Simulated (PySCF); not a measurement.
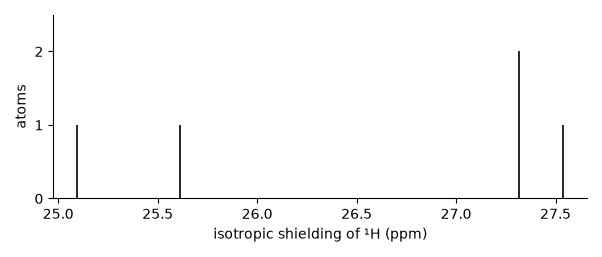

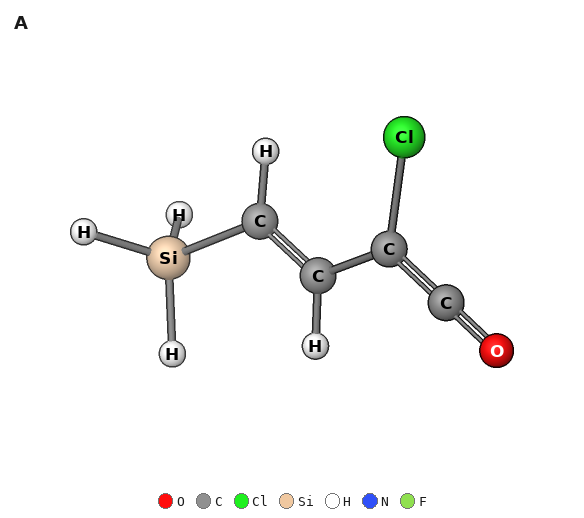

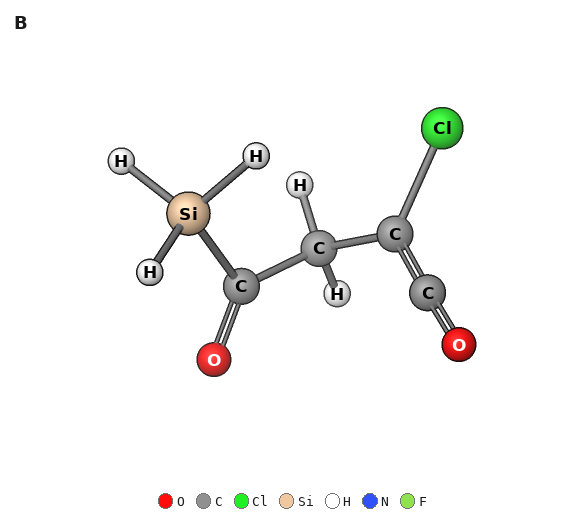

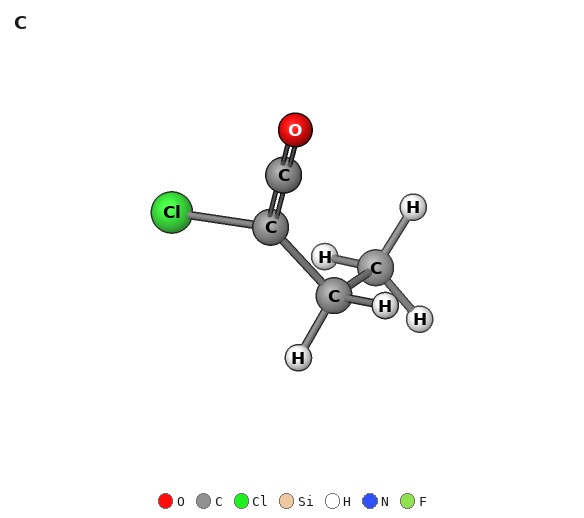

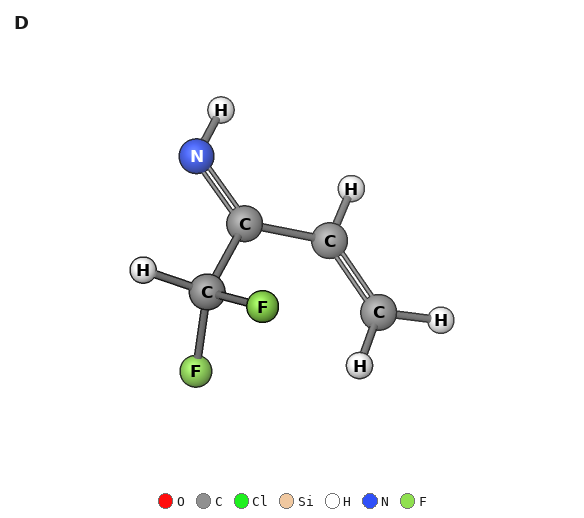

The sticks are computed shieldings of one of the molecules, for one fixed geometry (GFN2-xTB) with near-equal lines merged to their mean. Low shielding means a high chemical shift. Method: GIAO PBE0/pcSseg-1 NMR shielding, non-relativistic, gas phase (PySCF 2.14.0).

Question: Which molecule gives this pattern?

Answer: A, `O=C=C(Cl)/C=C/[SiH3]`. Its 5 H atoms give lines at 25.10, 25.61, 27.32 (2 atoms), 27.54 ppm.

The geometry is semi-empirical. Around Si such bond lengths and angles can be off by a tenth of an ångström or more and by several degrees, and values that hang on the shape move with them.

Cost: 4 timed runs behind this (PBE0/pcSseg-1 NMR shielding; inputs of 11 to 13 atoms) took 13 to 28 s of wall time each, on one thread of AMD EPYC 7R43 or Arm Neoverse V1. The hosts were shared with other jobs.
